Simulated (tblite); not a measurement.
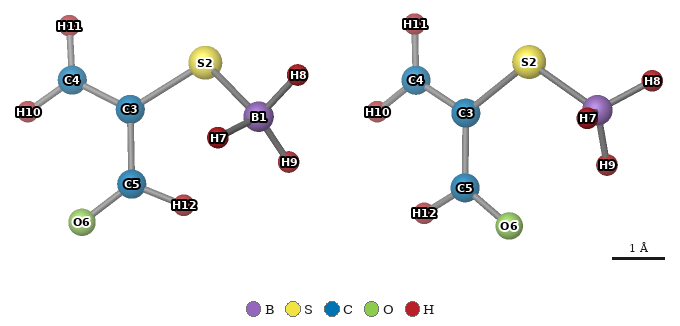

Two geometries of C₃H₆BOS (charge −1), drawn at one scale. One is the start of a relaxation, the other its converged end. A ball-and-stick model, seen at a tilt.

Level of theory: tblite 0.8.0, GFN2-xTB geometry optimisation, gas phase. 

Which of the two is the end point?

Answer. The left one is the relaxed one. The atom that moves furthest after the best rigid fit is H12 (2.13 Å). By element the largest moves are H 2.13 Å, O 1.75 Å, S 0.64 Å, C 0.22 Å, B 0.18 Å. Some distances before and after: B1–S2 1.850 → 1.978 Å, C5–O6 1.260 → 1.215 Å, S2–C3 1.775 → 1.742 Å, C5–H12 1.080 → 1.102 Å. Bond angles that change, for instance: B1–S2–C3 115.8° → 106.4°, S2–B1–H7 115.0° → 106.8°, H8–B1–H9 104.3° → 111.8°. Groups turn about C3–C5 by about 170°, B1–S2 by about 55°, S2–C3 by about 25°. Over 161 geometry steps the energy falls by 82.5 kJ/mol. The run took 1.1 s on 1 thread of Intel(R) Xeon(R) Processor @ 2.70GHz (shared host).
